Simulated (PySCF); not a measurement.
# CH₃Al₂Cl₃F₂: what the fields show

Input

```
{"job": {"kind": "nmr", "xc": "PBE0", "basis": "pcSseg-1"}, "charge": 0, "multiplicity": 1}
F      1.910224    -1.409713    -0.648789
C      1.984006    -0.676728     0.638531
Al     0.594217     0.050732    -0.587387
Cl    -0.403904     1.856727     0.186254
Al    -2.300807     0.759280     0.126688
F     -3.029551     1.198374    -1.287940
Cl    -3.215469     0.677153     1.923309
Cl    -1.235974    -1.108395    -0.373553
H      1.890640    -1.459603     1.394717
H      3.006218    -0.297058     0.659818
H      0.805824     0.411901    -2.057611
```

Launched as:

```sh
OMP_NUM_THREADS=1 python probes_run.py task.json out
```

Geometry: GFN2-xTB.

All numbers below come from PySCF, PBE0/pcSseg-1, SCF density, gas phase, non-relativistic.

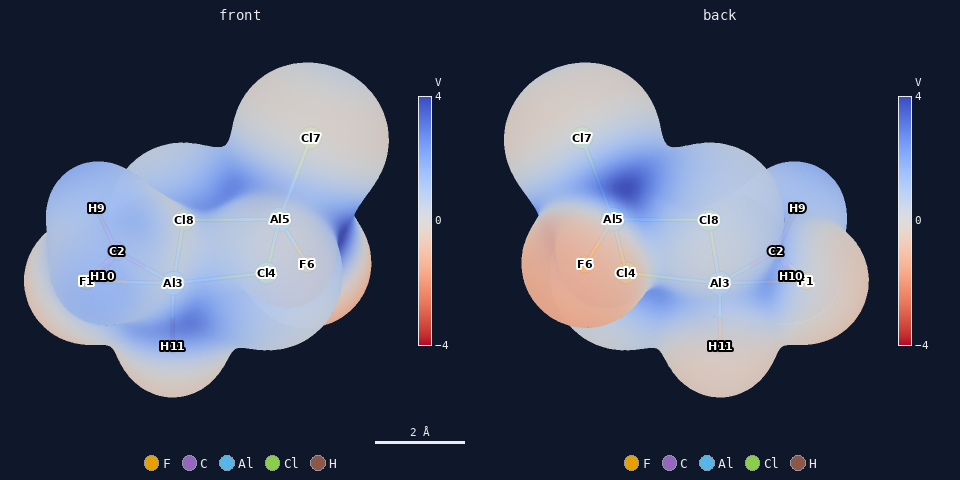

Figure 1. The electrostatic potential painted on the density surface at 0.004 e/bohr³, seen from the front and from behind; red is negative and blue positive.

Q: Which sites attract a positive test charge, and which a negative one?

A: A positive charge is drawn to the negative regions and a negative charge to the positive ones. The most negative region (about −1.5 V) lies over F6, the most positive (about +3.8 V) over Al5.

Q: How polar is the molecule by this calculation?

A: Its dipole moment is 3.11 D.

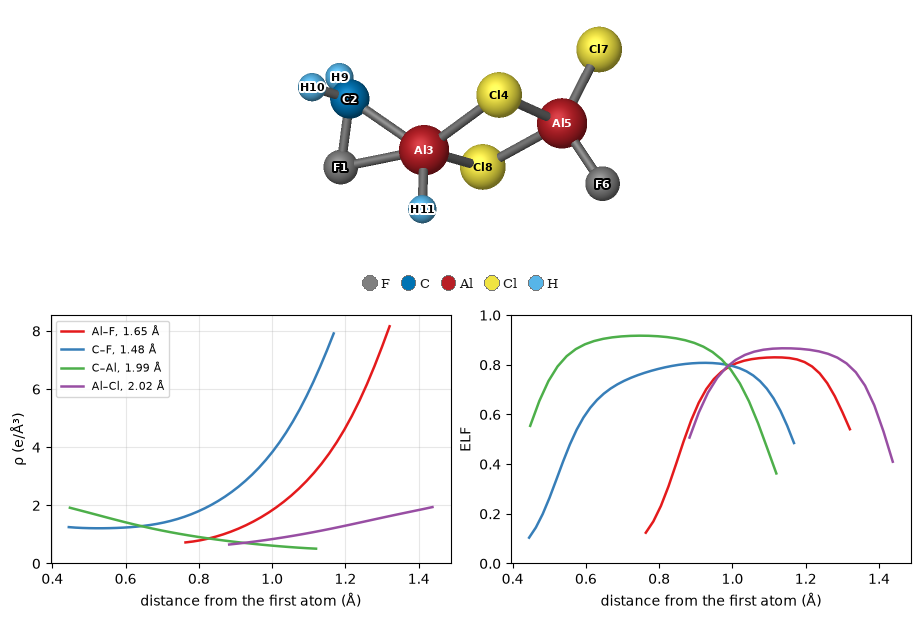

Figure 2. Total electron density and electron localisation function along straight lines between neighbouring atoms. The curves leave out the atomic cores. The structure is drawn too.

Q: What can be read from the curves?

A: Al–F (1.65 Å): ρ is about 0.86 e/Å³ halfway; the ELF peaks at about 0.85 in the valence shell of F, 0.5 Å from its nucleus, and is about 0.30 at the midpoint.
C–F (1.48 Å): ρ at the midpoint is about 1.5 e/Å³, with its minimum of 1.2 e/Å³ about 0.5 Å from C; the ELF peaks at about 0.80 between the atoms: a shared but strongly polarised pair.
C–Al (1.99 Å): the density is about 0.62 e/Å³ at the midpoint; the ELF peaks at about 0.90 in the valence shell of C, 0.7 Å from its nucleus, and is about 0.80 at the midpoint.
Al–Cl (2.02 Å): ρ is about 0.86 e/Å³ halfway; the ELF peaks at about 0.85 in the valence shell of Cl, 0.9 Å from its nucleus, and is about 0.80 at the midpoint.

Timing: the PBE0/pcSseg-1 NMR shielding run behind this (11 atoms in its input) needed 66 s of wall time on one thread of Arm Neoverse N1, with a peak memory of 0.77 GiB. The host was shared with other jobs, which can slow a run.
